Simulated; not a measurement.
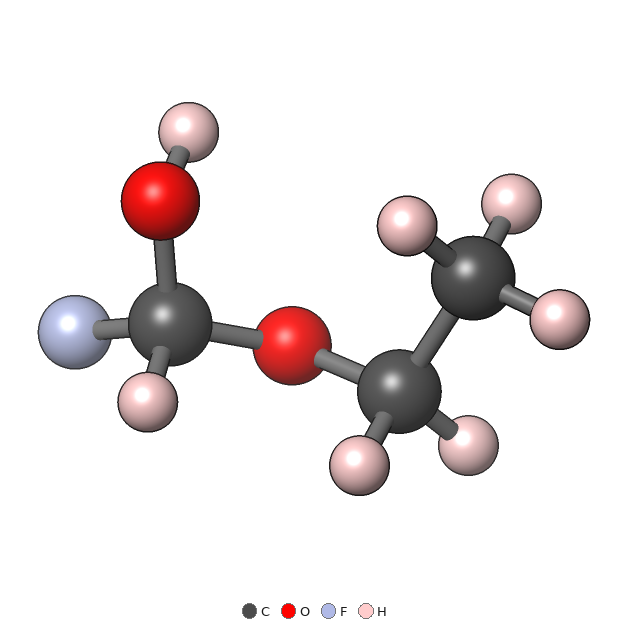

The computed structure is the end point of a PBE0-D4/def2-TZVP optimisation. No frequency run is at hand to confirm it as a minimum. Program: an electronic-structure code.

At this fixed geometry, give HOMO–LUMO gap (eV), dipole (D), HOMO energy (eV) at these levels: B3LYP-D4/def2-TZVPP; PBE-D4/def2-TZVPP; r2SCAN-D4/def2-TZVPP; ωB97M-V/def2-TZVPP.

```json
{"level": "B3LYP-D4/def2-TZVPP", "HOMO–LUMO gap (eV)": "8.90", "dipole (D)": "2.39", "HOMO energy (eV)": "−8.06"}
{"level": "PBE-D4/def2-TZVPP", "HOMO–LUMO gap (eV)": "7.00", "dipole (D)": "2.24", "HOMO energy (eV)": "−6.62"}
{"level": "r2SCAN-D4/def2-TZVPP", "HOMO–LUMO gap (eV)": "8.13", "dipole (D)": "2.33", "HOMO energy (eV)": "−6.97"}
{"level": "ωB97M-V/def2-TZVPP", "HOMO–LUMO gap (eV)": "13.35", "dipole (D)": "2.39", "HOMO energy (eV)": "−10.73"}
```

Timing: 4 timed runs behind this (inputs of 13 atoms) took 1.5 to 2.2 s of wall time each, on one NVIDIA H100 GPU, with 2 threads of AMD EPYC 7R13. The hosts and some GPUs were shared, so the times are rough. The program was a development build.
